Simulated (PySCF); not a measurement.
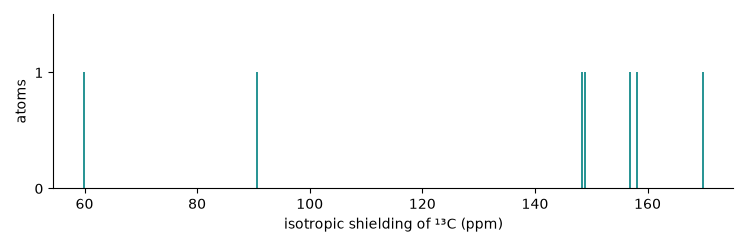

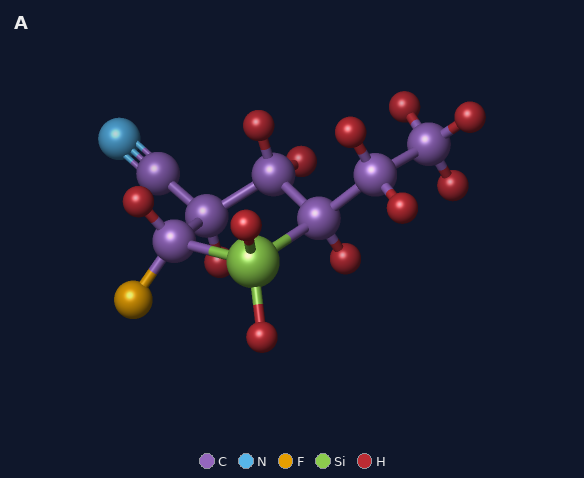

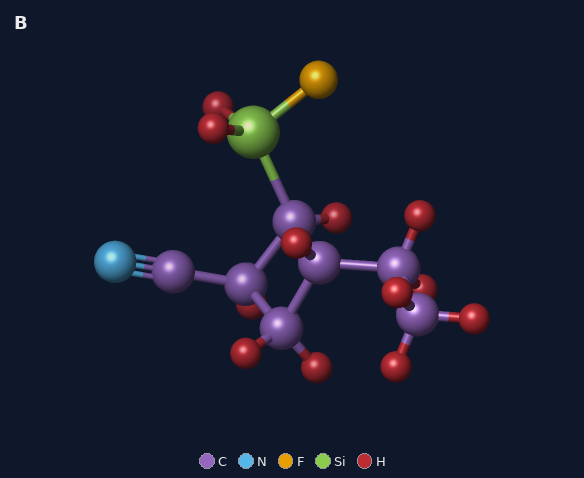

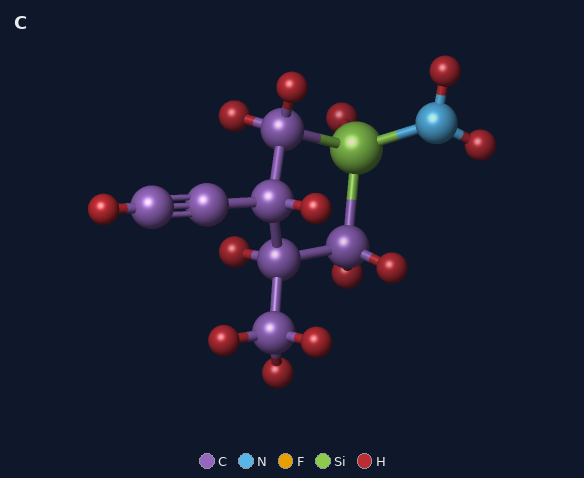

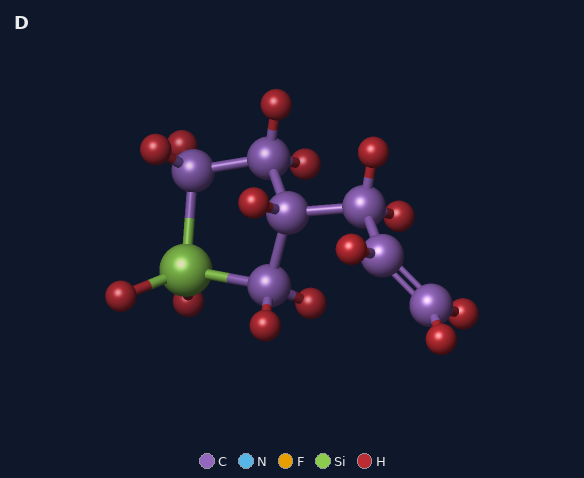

The sticks are computed shieldings of one of the molecules, for one fixed geometry (GFN2-xTB) with near-equal lines merged to their mean. Low shielding means a high chemical shift. Method: GIAO PBE0/pcSseg-1 NMR shielding, non-relativistic, gas phase (PySCF 2.14.0).

### Which molecule gives this pattern?

A, `CC[C@@H]1C[C@H](C#N)[C@@H](F)[SiH2]1`. Its 7 C atoms give lines at 59.9, 90.6, 148.3, 148.9, 156.8, 158.0, 169.8 ppm.

The geometry is semi-empirical. Around Si such bond lengths and angles can be off by a tenth of an ångström or more and by several degrees, and values that hang on the shape move with them.

Timing: 4 timed runs behind this (PBE0/pcSseg-1 NMR shielding; inputs of 22 atoms) needed 41 to 56 s of wall time each, on one thread of Arm Neoverse V2. The hosts were shared with other jobs.
